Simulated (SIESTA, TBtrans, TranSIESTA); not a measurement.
# Green-function transport: 3 atomic layers of Si(001) between NiSi2(001) leads (relaxed at zero bias, lead layers held), part 2 of 4

Aim: how much does the transmission of 3 atomic layers of Si(001) between NiSi2(001) leads (relaxed at zero bias, lead layers held) hang on the level of theory, and what does each level cost? The current runs along the third cell vector; the first and last atoms are layers of the leads.

SIESTA 5.4.2, TranSIESTA 5.4.2 and TBtrans 5.4.2; PBE, numerical atomic orbitals (DZP), PseudoDojo norm-conserving files converted to PSML; other levels are named step by step (the session's first sound run).

So far. Step 2 (Relaxation with the leads held): The path lists 8 of the run's 9 geometries; the energy of the last one is missing from the table. From the first geometry to the last the energy changes by -0.283 eV. Step 3 (The electrode): SIESTA lists orbital radii in bohr. The longest on the lead's atoms, 6.84 bohr, is 3.62 Å, so two such orbitals overlap up to 7.24 Å; the nearest atoms of layers two apart are 12.39 Å apart.

## (4) The junction at zero bias

This step: PBE, numerical atomic orbitals (DZP), PseudoDojo norm-conserving files converted to PSML; open system by non-equilibrium Green functions (TranSIESTA 5.4.2).

System of this step: 3 atomic layers of Si(001) between NiSi2(001) leads as built, then relaxed. The cell holds 41 atoms: 12 Ni and 29 Si. Cell: a = 3.847 Å, b = 3.847 Å, c = 38.309 Å, α = 90.0°, β = 90.0°, γ = 90.0°. Regions: left electrode layer, 12 atoms (4 Ni and 8 Si); scattering region, 17 atoms (4 Ni and 13 Si); right electrode layer, 12 atoms (4 Ni and 8 Si). The structure's axis is c.

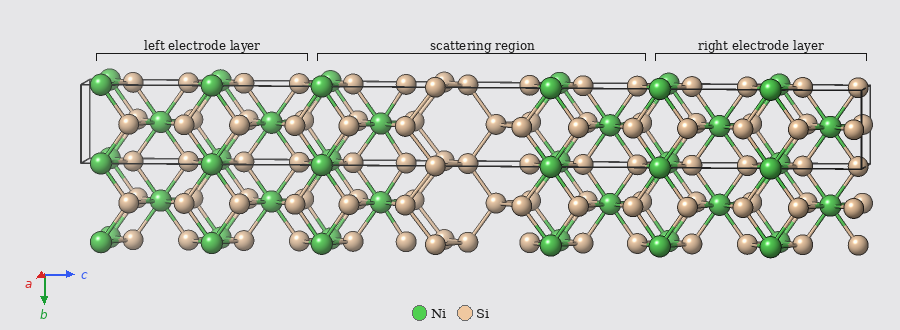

The cell of this step (nickel green, silicon light orange). 1×2×1 cells are drawn. Some periodic images of atoms are drawn too.

Now the junction itself. A periodic cycle gives a start, then the density is found from Green functions with open boundaries, summed on a complex contour that starts below the deepest valence shell.

Input file DEV.fdf:

```
SystemLabel DEV
NumberOfAtoms 41
NumberOfSpecies 2
%block ChemicalSpeciesLabel
  1 28 Ni
  2 14 Si
%endblock ChemicalSpeciesLabel
LatticeConstant 1.0 Ang
%block LatticeVectors
  3.846661 0.000000 0.000000
  0.000000 3.846661 0.000000
  0.000000 0.000000 38.308500
%endblock LatticeVectors
AtomicCoordinatesFormat Ang
%block AtomicCoordinatesAndAtomicSpecies
  0.000000 0.000000 0.680000 1
  1.923330 0.000000 2.040000 2
  0.000000 1.923330 2.040000 2
  1.923330 1.923330 3.400000 1
  1.923330 0.000000 4.760000 2
  0.000000 1.923330 4.760000 2
  0.000000 0.000000 6.120000 1
  1.923330 0.000000 7.480000 2
  0.000000 1.923330 7.480000 2
  1.923330 1.923330 8.840000 1
  1.923330 0.000000 10.200000 2
  0.000000 1.923330 10.200000 2
  -0.000001 -0.000001 11.516706 1
  1.923330 -0.000000 12.838954 2
  -0.000000 1.923330 12.849889 2
  1.923330 1.923330 14.200818 1
  1.923330 -0.000000 15.443177 2
  -0.000000 1.923330 15.616329 2
  0.000000 -0.000000 17.093616 2
  1.923330 -0.000000 18.474690 2
  1.923331 1.923331 19.855141 2
  1.923330 0.000000 21.508990 2
  -0.000001 1.923328 21.334846 2
  -0.000003 -0.000003 22.759011 1
  1.923324 0.000036 24.125637 2
  0.000029 1.923325 24.115581 2
  1.923318 1.923315 25.457443 1
  1.923324 0.000035 26.787264 2
  0.000034 1.923325 26.787419 2
  0.000000 0.000000 28.108500 1
  1.923330 0.000000 29.468500 2
  0.000000 1.923330 29.468500 2
  1.923330 1.923330 30.828500 1
  1.923330 0.000000 32.188500 2
  0.000000 1.923330 32.188500 2
  0.000000 0.000000 33.548500 1
  1.923330 0.000000 34.908500 2
  0.000000 1.923330 34.908500 2
  1.923330 1.923330 36.268500 1
  1.923330 0.000000 37.628500 2
  0.000000 1.923330 37.628500 2
%endblock AtomicCoordinatesAndAtomicSpecies
XC.Functional GGA
XC.Authors PBE
PAO.BasisSize DZP
PAO.EnergyShift 0.01 Ry
PAO.SplitNorm 0.15
Mesh.Cutoff 300 Ry
ElectronicTemperature 300 K
Spin non-polarized
MaxSCFIterations 200
SCF.MustConverge true
SCF.DM.Tolerance 0.002
SCF.H.Tolerance 0.03 eV
TS.SCF.DM.Tolerance 0.0001
TS.SCF.H.Tolerance 2.205e-04 Ry
SCF.Mixer.Method Pulay
SCF.Mixer.Weight 0.05
SCF.Mixer.History 10
WriteMullikenPop 1
%block kgrid.MonkhorstPack
  8 0 0 0.0
  0 8 0 0.0
  0 0 2 0.0
%endblock kgrid.MonkhorstPack
%block TS.Elecs
  Left
  Right
%endblock TS.Elecs
%block TS.Elec.Left
  HS ELEC.TSHS
  DM-init bulk
  chemical-potential Left
  semi-inf-direction -A3
  electrode-position 1
  bulk true
  Eta 0.0001 eV
  Out-of-core true
  tbt.Out-of-core false
%endblock TS.Elec.Left
%block TS.Elec.Right
  HS ELEC.TSHS
  DM-init bulk
  chemical-potential Right
  semi-inf-direction +A3
  electrode-position end -1
  bulk true
  Eta 0.0001 eV
  Out-of-core true
  tbt.Out-of-core false
%endblock TS.Elec.Right
%block TS.ChemPots
  Left
  Right
%endblock TS.ChemPots
%block TS.ChemPot.Left
  mu V/2
  contour.eq
    begin
      C-Left
      T-Left
    end
%endblock TS.ChemPot.Left
%block TS.Contour.C-Left
  part circle
  from -130.0 eV + V/2 to -10 kT + V/2
  points 40
  method g-legendre
%endblock TS.Contour.C-Left
%block TS.Contour.T-Left
  part tail
  from prev to inf
  points 10
  method g-fermi
%endblock TS.Contour.T-Left
%block TS.ChemPot.Right
  mu -V/2
  contour.eq
    begin
      C-Right
      T-Right
    end
%endblock TS.ChemPot.Right
%block TS.Contour.C-Right
  part circle
  from -130.0 eV - V/2 to -10 kT - V/2
  points 40
  method g-legendre
%endblock TS.Contour.C-Right
%block TS.Contour.T-Right
  part tail
  from prev to inf
  points 10
  method g-fermi
%endblock TS.Contour.T-Right
TS.Elecs.Neglect.Principal true
TS.Contours.Eq.Pole 2.5 eV
%block TS.Contours.nEq
  neq
%endblock TS.Contours.nEq
%block TS.Contour.nEq.neq
  part line
  from -|V|/2 - 5 kT to |V|/2 + 5 kT
  delta 0.02 eV
  method mid-rule
%endblock TS.Contour.nEq.neq
Diag.ParallelOverK true
SaveElectrostaticPotential true
DM.UseSaveDM true
SolutionMethod transiesta
TS.Voltage 0 eV
TS.SCF.dQ.Converge false
TS.Contours.nEq.Eta 0.005 eV
```

Run with:

```
OMP_NUM_THREADS=1 mpirun -n 4 siesta DEV.fdf > dzp.scf0.out
```

What it wrote:

```text
[set-up: chosen lines alone; mixer, timer, moment and ruler lines and repeats of a warning are left out throughout]
                           *  WELCOME TO SIESTA  *
reinit: Reading from file DEV.fdf
reinit: System Label: DEV
Semicore shell(s) with  8 electrons included in the valence for Ni
# WARNING: This information might be incomplete!
siesta: System type = bulk
initatomlists: Number of atoms, orbitals, and projectors:     41   605   738
redata: Spin configuration                          = none
redata: Mesh Cutoff                                 =   300.0000 Ry
redata: Max. number of SCF Iter                     =      200
Total number of electrons:   332.000000
siesta: k-grid: Number of k-points = 77
Electrode: Left has very few k-points in the semi-infinite direction, at least 20 is recommended.
ts: Voltage                                         =    0.0000 Volts
ts: Electronic temperature                          =  300.000000 K
ts: Solution method                                 =    BTD
ts:           >> Electrodes <<
ts: >> Left
ts:   Semi-infinite direction for electrode         = negative wrt. E3
ts:   Chemical shift                                =    0.000000 eV
ts:   Electronic temperature                        =  300.000000 K
ts:   Bulk H, S in electrode region                 =    T
ts: >> Right
ts:   Semi-infinite direction for electrode         = positive wrt. E3
ts:   Chemical shift                                =    0.000000 eV
ts:   Electronic temperature                        =  300.000000 K
ts:   Bulk H, S in electrode region                 =    T
ts:            >> Residual contour <<
ts:    Number of poles                              =   16
ts:          >> Equilibrium contour <<
 Left principal cell is perfect!
 Right principal cell is perfect!
Attempting to read DM, EDM from TSDE file... Failed...
Attempting to read DM from file... Failed...
transiesta: Initialization run using siesta
InitMesh: MESH = 48 x 48 x 400 = 921600
InitMesh: Mesh cutoff (required, used) =   300.000   301.323 Ry
[...]
iscf     Eharris(eV)        E_KS(eV)     FreeEng(eV)     dDmax    Ef(eV) dHmax(eV)
   scf:    1   -56192.368071   -57529.175925   -57529.206939  1.693836 -2.649925177.436173
   scf:    2   -14513.302555   -44293.968439   -44294.031168  1.460381  0.190255**********
   scf:    3   -60121.284378   -57886.103028   -57886.146050  1.559286 -2.615053146.585686
   scf:    4   -58072.703272   -58056.847547   -58056.883836  0.190899 -2.685273 33.331776
   scf:    5   -58049.064292   -58072.296594   -58072.319921  0.106059 -2.982198 74.818079
   scf:    6   -58078.561933   -58083.556213   -58083.578593  0.046909 -3.083149 71.222670
   scf:    7   -58129.079846   -58112.775393   -58112.796187  0.072878 -3.525506 33.813162
   scf:    8   -58121.988057   -58118.627236   -58118.649112  0.021473 -3.670933 14.952828
   scf:    9   -58119.809979   -58119.276779   -58119.299237  0.004954 -3.695783 10.479859
   scf:   10   -58119.721977   -58119.925261   -58119.950258  0.017089 -3.758729  2.662506
   scf:   11   -58111.836910   -58117.120534   -58117.152752  0.045414 -3.842227 23.301293
   scf:   12   -58120.563960   -58120.165880   -58120.192349  0.014781 -3.763242  1.958700
   scf:   13   -58120.126299   -58120.182910   -58120.208861  0.005801 -3.750472  2.111157
   scf:   14   -58120.256580   -58120.250815   -58120.278330  0.019680 -3.768692  1.097741
   scf:   15   -58120.252673   -58120.260911   -58120.288439  0.006543 -3.761798  0.674301
   scf:   16   -58120.260437   -58120.263176   -58120.290924  0.001353 -3.765697  0.292591
   scf:   17   -58120.264157   -58120.263899   -58120.291630  0.000791 -3.764317  0.028202
SCF Convergence by DM+H criterion
max |DM_out - DM_in|         :     0.0007910978
max |H_out - H_in|      (eV) :     0.0282017470
SCF cycle converged after 17 iterations
[...]
*  WELCOME TO TRANSIESTA  *
[...]
transiesta: Initializing bulk DM in electrodes.
[...]
transiesta: Charge distribution, target =    332.00000
Total charge                  [Q]  :    332.05187
Device                        [D]  :    122.10795
Left                          [E1] :   102.14271
Left                 / device [C1] :     1.92160
Right                         [E2] :   102.14271
Right                / device [C2] :     1.87960
Other                         [O]  :      1.85729
Excess charge                [dQ]  :  5.18686E-02
ts-q:         D        E1        C1        E2        C2         dQ
ts-q:   123.652   102.143     2.337   102.143     2.104  0.224E+01
[...]
iscf     Eharris(eV)        E_KS(eV)     FreeEng(eV)     dDmax    Ef(eV) dHmax(eV)
ts-scf:    1   -70413.303929   -70474.454908   -70474.454908  0.440437 -3.764317 57.342639
ts-q:   688.280   102.143  -210.213   102.143  -936.623 -0.584E+03
ts-scf:    2 12096257.994131  3034810.921682  3034810.921682352.787553 -3.764317**********
ts-q:   222.158   102.143  -210.019   102.143     1.042 -0.113E+03
ts-scf:    3   552188.804821   131560.631183   131560.631183352.710528 -3.764317**********
[... further lines left out ...]
ts-q:   122.222   102.143     1.814   102.143     1.775 -0.459E-01
ts-scf:   25   -70473.327633   -70473.284935   -70473.284935  0.001346 -3.764317  1.987148
ts-q:   122.232   102.143     1.850   102.143     1.777  0.175E-02
ts-scf:   26   -70474.609924   -70473.969500   -70473.969500  0.020324 -3.764317  0.193409
ts-q:   122.230   102.143     1.853   102.143     1.779  0.414E-02
ts-scf:   27   -70474.101872   -70474.035919   -70474.035919  0.002280 -3.764317  0.266081
ts-q:   122.223   102.143     1.851   102.143     1.780 -0.306E-02
ts-scf:   28   -70473.918015   -70473.976993   -70473.976993  0.001450 -3.764317  0.107294
ts-q:   122.225   102.143     1.845   102.143     1.777 -0.113E-01
ts-scf:   29   -70473.675577   -70473.826580   -70473.826580  0.003730 -3.764317  0.161826
ts-q:   122.236   102.143     1.844   102.143     1.772 -0.490E-02
ts-scf:   30   -70473.841049   -70473.834306   -70473.834306  0.003305 -3.764317  0.120482
ts-q:   122.236   102.143     1.842   102.143     1.772 -0.725E-02
ts-scf:   31   -70473.755000   -70473.794648   -70473.794648  0.001070 -3.764317  0.073095
ts-q:   122.238   102.143     1.841   102.143     1.770 -0.770E-02
ts-scf:   32   -70473.741599   -70473.768159   -70473.768159  0.001133 -3.764317  0.020581
ts-q:   122.240   102.143     1.841   102.143     1.769 -0.806E-02
ts-scf:   33   -70473.710757   -70473.739464   -70473.739464  0.000751 -3.764317  0.020948
ts-q:   122.240   102.143     1.841   102.143     1.768 -0.803E-02
ts-scf:   34   -70473.725450   -70473.732458   -70473.732458  0.000553 -3.764317  0.011384
ts-q:   122.240   102.143     1.841   102.143     1.767 -0.853E-02
ts-scf:   35   -70473.720854   -70473.726656   -70473.726656  0.000261 -3.764317  0.003531
ts-q:   122.240   102.143     1.841   102.143     1.767 -0.859E-02
ts-scf:   36   -70473.724898   -70473.725777   -70473.725777  0.000092 -3.764317  0.002622
SCF Convergence by DM+H criterion
max |DM_out - DM_in|         :     0.0000918935
max |H_out - H_in|      (eV) :     0.0026219224
     Q(TS) - Q(dev)          :    -0.0085870307
SCF cycle converged after 36 iterations
[...]
siesta: E_KS(eV) =           -58124.8485
[...]
Max    5.678335    constrained
[...]
Max    5.678335    constrained
[...]
transiesta: Charge distribution, target =    332.00000
Total charge                  [Q]  :    331.99141
Device                        [D]  :    122.24042
Left                          [E1] :   102.14271
Left                 / device [C1] :     1.84114
Right                         [E2] :   102.14271
Right                / device [C2] :     1.76715
Other                         [O]  :      1.85729
Excess charge                [dQ]  : -8.58703E-03
[...]
siesta: Final energy (eV):
siesta:  Band Struct. =   -9611.084049
siesta:       Kinetic =   27044.232214
siesta:       Hartree =   42285.750482
siesta:         Edftu =       0.000000
siesta:       Eso     =       0.000000
siesta:    Ext. field =       0.000000
siesta:         Exch. =   -7727.533273
siesta:         Corr. =    -524.365533
siesta:     Bulk bias =       0.000000
siesta:   Exch.-corr. =   -8251.898807
siesta:  Ion-electron = -112652.303778
siesta:       Ion-ion =   -6550.628628
siesta:       Ekinion =       0.000000
siesta: D3 dispersion =       0.000000
siesta:         Total =  -58124.848517
ts:         E-dN  =       0.000000
ts:     Band Stru =   -3352.063919
ts:       Kinetic =    9172.509899
ts:      Ion-elec = -107129.458724
ts:         Total =  -70473.725777
siesta:         Fermi =      -3.764317
[...]
WARNING: BASIS_ENTHALPY and BASIS_HARRIS_ENTHALPY files are deprecated. They will be removed in future releases.
[...]
Job completed
Job completed
```

Wall time 25 min (4 MPI ranks of Arm Neoverse V1, shared host); peak memory 1.8 GiB.

Numbers from this step:

```
orbitals                         : 605
excess charge of the open region : -0.00859 e
```

The open region is not held to a fixed charge; it ends 0.0086 electron under neutrality, which is small.

## (5) Transmission at zero bias

This step: PBE, numerical atomic orbitals (DZP), PseudoDojo norm-conserving files converted to PSML; open system by non-equilibrium Green functions (TBtrans 5.4.2).

T(E) comes from the Green function of the saved Hamiltonian with both leads attached, energy by energy.

Input file TBT.fdf:

```
TS.Voltage 0 eV
%block TBT.k
  14 0 0 0.0
  0 14 0 0.0
  0 0 1 0.0
%endblock TBT.k
%block TBT.Contour.line
  from -0.62 eV to 0.62 eV
  delta 0.04 eV
  method mid-rule
%endblock TBT.Contour.line
TBT.T.Bulk true
TBT.DOS.Gf true
TBT.T.Eig 0
TBT.Elecs.Eta 0.0001 eV
%include DEV.fdf
```

Run with:

```
OMP_NUM_THREADS=1 mpirun -n 4 tbtrans TBT.fdf > dzp.tbt0.out
```

What it wrote:

```text
[set-up: chosen lines alone; mixer, timer, moment and ruler lines and repeats of a warning are left out throughout]
                           *  WELCOME TO TBtrans  *
reinit: Reading from file TBT.fdf
reinit: System Label: DEV
tbt: Number of transport k-points = 100
tbt: Electronic temperature (reference)             =  300.0000 K
tbt: No applied bias
tbt:           >> Electrodes <<
tbt: >> Left
tbt:   Chemical shift                               =    0.000000 eV
tbt:   Electronic temperature                       =  300.000000 K
tbt:   Electrode self-energy imaginary Eta          =  0.1000E-03 eV
tbt: >> Right
tbt:   Chemical shift                               =    0.000000 eV
tbt:   Electronic temperature                       =  300.000000 K
tbt:   Electrode self-energy imaginary Eta          =  0.1000E-03 eV
ts:              >> TBtrans contour <<
 Left principal cell is perfect!
 Right principal cell is perfect!
Region (17): [A]-device
  [ 13 -- 29 ]
  [ 1 -- 12 ]
  [ 13 -- 19 ]
  [ 30 -- 41 ]
Region (4): [TRI] device region
tbt: [memory] sum of electrode and sparse: 24.272 MB
tbt: Estimated file size of DEV.TBT.nc: 7.200 MB
[...]
Currents (ensure entire Fermi function window):
Left -> Right, V [V] / I [A]:  0.00000     V /  0.00000     A
Left -> Right, V [V] / P [W]:  0.00000     V /  0.00000     W
```

Wall time 7.2 min (4 MPI ranks); peak memory 0.28 GiB.

Numbers from this step:

- transmission at the Fermi level: 0.3353
- open channels of the lead: 0.9840
- conductance: 0.3414 G₀
- conductance per area: 1.79e14 S/m²

One spin. The transmission by energy, zero at the Fermi level:

```tsv
energy (eV)	transmission
-0.600	0.409
-0.520	0.405
-0.400	0.336
-0.320	0.296
-0.240	0.274
-0.120	0.332
-0.040	0.331
0.000	0.335
0.040	0.354
0.120	0.386
0.240	0.449
0.320	0.490
0.400	0.523
0.520	0.538
0.600	0.551
```

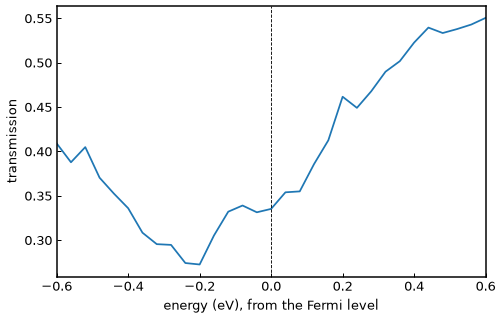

Transmission against energy.

At the mean Fermi level; k in fractions of b1, b2. Transmission by k, the first 40 of 100 rows:

```tsv
k1	k2	weight	t
-0.4286	0	0.0102	3.83e-10
-0.3571	0	0.0102	0.002359
-0.2857	0	0.0102	0.1261
-0.2143	0	0.0102	1.05
-0.1429	0	0.0102	0.8617
-0.07143	0	0.0102	1.1
0	0	0.005102	1.916
0.5	0	0.005102	4.53e-10
-0.4286	0.07143	0.0102	9.22e-9
-0.3571	0.07143	0.0102	2.12e-9
-0.2857	0.07143	0.0102	0.1286
-0.2143	0.07143	0.0102	0.4951
-0.1429	0.07143	0.0102	0.7625
-0.07143	0.07143	0.0102	1.25
0	0.07143	0.0102	1.115
0.07143	0.07143	0.0102	1.25
0.1429	0.07143	0.0102	0.7625
0.2143	0.07143	0.0102	0.4951
0.2857	0.07143	0.0102	0.1286
0.3571	0.07143	0.0102	2.12e-9
0.4286	0.07143	0.0102	9.22e-9
0.5	0.07143	0.0102	2.93e-9
-0.4286	0.1429	0.0102	5.74e-9
-0.3571	0.1429	0.0102	2.33e-8
-0.2857	0.1429	0.0102	2.26e-8
-0.2143	0.1429	0.0102	0.3729
-0.1429	0.1429	0.0102	0.8883
-0.07143	0.1429	0.0102	0.8064
0	0.1429	0.0102	1.214
0.07143	0.1429	0.0102	0.8064
0.1429	0.1429	0.0102	0.8883
0.2143	0.1429	0.0102	0.3729
0.2857	0.1429	0.0102	2.26e-8
0.3571	0.1429	0.0102	2.33e-8
0.4286	0.1429	0.0102	5.74e-9
0.5	0.1429	0.0102	1.04e-9
-0.4286	0.2143	0.0102	1.67e-6
-0.3571	0.2143	0.0102	0.01845
-0.2857	0.2143	0.0102	0.9476
-0.2143	0.2143	0.0102	0.5326
```

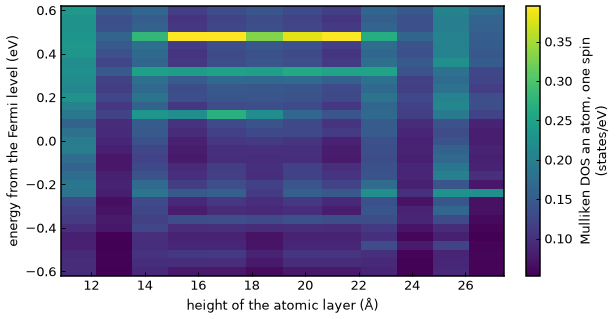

Mulliken DOS an atom, one spin over height of the atomic layer and energy from the Fermi level.

One spin. The open channels of the lead by energy, zero at the Fermi level:

```tsv
energy (eV)	open channels of the lead
-0.600	0.954
-0.520	0.933
-0.440	0.831
-0.400	0.901
-0.320	0.894
-0.240	0.841
-0.160	1.00
-0.120	0.923
-0.040	0.943
0.000	0.984
0.040	1.02
0.120	1.17
0.160	1.23
0.240	1.21
0.320	1.37
0.400	1.42
0.440	1.43
0.520	1.51
0.600	1.53
```

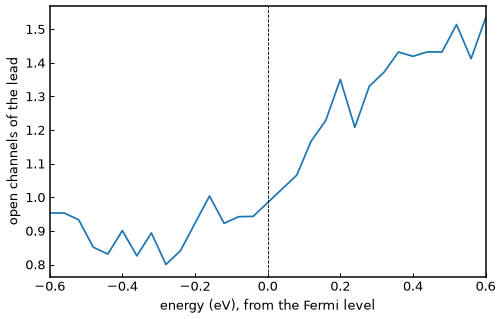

Open channels of the lead, plotted against energy.

One spin; device region. Density of states, device against energy, zero at the Fermi level; read off at these points:

```tsv
energy (eV)	density of states, device (states/eV)
-0.600	1.21
-0.480	1.41
-0.360	1.88
-0.320	1.60
-0.240	2.64
-0.200	2.02
-0.080	1.67
0.000	1.78
0.080	1.96
0.120	2.87
0.200	2.52
0.320	3.47
0.480	4.71
0.600	2.57
```

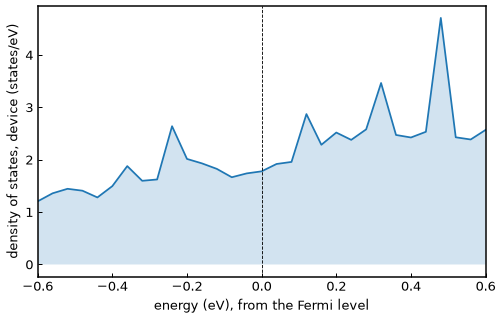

Density of states, device, plotted against energy.

The conductance is 0.341 G0. By hand: With G0 = 2e²/h = 77.48 µS, G = 0.341 × 77.48 µS = 26.5 µS, a resistance of 37.8 kΩ a cell. Per area that is a resistance of 0.00559 Ω µm², or 3.67 fΩ m² once the contact resistance of the lead's 0.9904 channels (thermal mean) is taken off.

## (6) Self-consistent junction, 0 V, case periodic cell

This step: PBE, numerical atomic orbitals (DZP), PseudoDojo norm-conserving files converted to PSML; periodic run of the junction (SIESTA 5.4.2).

Changed here: periodic cell. A periodic run needs no contour and no self-energies in its cycle; at zero bias it agrees with the open one where the leads screen well.

Edit DEV.fdf of step 4 so:

```diff
@@ -67,6 +67,4 @@
 SCF.MustConverge true
-SCF.DM.Tolerance 0.002
-SCF.H.Tolerance 0.03 eV
-TS.SCF.DM.Tolerance 0.0001
-TS.SCF.H.Tolerance 2.205e-04 Ry
+SCF.DM.Tolerance 0.0001
+SCF.H.Tolerance 0.001 eV
 SCF.Mixer.Method Pulay
@@ -164,5 +162,3 @@
 DM.UseSaveDM true
-SolutionMethod transiesta
-TS.Voltage 0 eV
-TS.SCF.dQ.Converge false
-TS.Contours.nEq.Eta 0.005 eV
+SolutionMethod diagon
+TS.HS.Save true
```

Run with:

```
OMP_NUM_THREADS=1 mpirun -n 4 siesta DEV.fdf > periodic.scf0.out
```

What it wrote:

```text
[...]
initatomlists: Number of atoms, orbitals, and projectors:     41   605   738
siesta: k-grid: Number of k-points = 77
Attempting to read DM from file... Failed...
InitMesh: MESH = 48 x 48 x 400 = 921600
[...]
iscf     Eharris(eV)        E_KS(eV)     FreeEng(eV)     dDmax    Ef(eV) dHmax(eV)
[...]
scf:   22   -58120.264351   -58120.264344   -58120.292105  0.000043 -3.738036  0.003006
   scf:   23   -58120.264353   -58120.264348   -58120.292108  0.000048 -3.738008  0.002620
   scf:   24   -58120.264385   -58120.264367   -58120.292115  0.000056 -3.737923  0.002854
   scf:   25   -58120.264388   -58120.264378   -58120.292118  0.000056 -3.737881  0.000947
[...]
SCF Convergence by DM+H criterion
max |DM_out - DM_in|         :     0.0000556056
max |H_out - H_in|      (eV) :     0.0009467925
SCF cycle converged after 25 iterations
siesta:         Total =  -58120.264378
siesta:         Fermi =      -3.737881
Job completed
```

It took 12 min on 4 MPI ranks; peak memory 1.8 GiB.

Counted from each run's Fermi level, the end layer's on-site energies lie 0.019 eV from those of the bulk electrode, a small step on average.

[end of part 2 of 4]

[Logs are printed without paths, hosts, clocks, repeated set-up lines and the standing remarks that a program may print on its own settings, such as how far it seeks lower states.]

[Hosts, paths, dates, database ids (printed as entryN), source tags and the programs' standing remarks are cut or masked in the printed files.]

[The hand estimate by Mott's formula is printed only where it lies within 25 % of the full integral.]
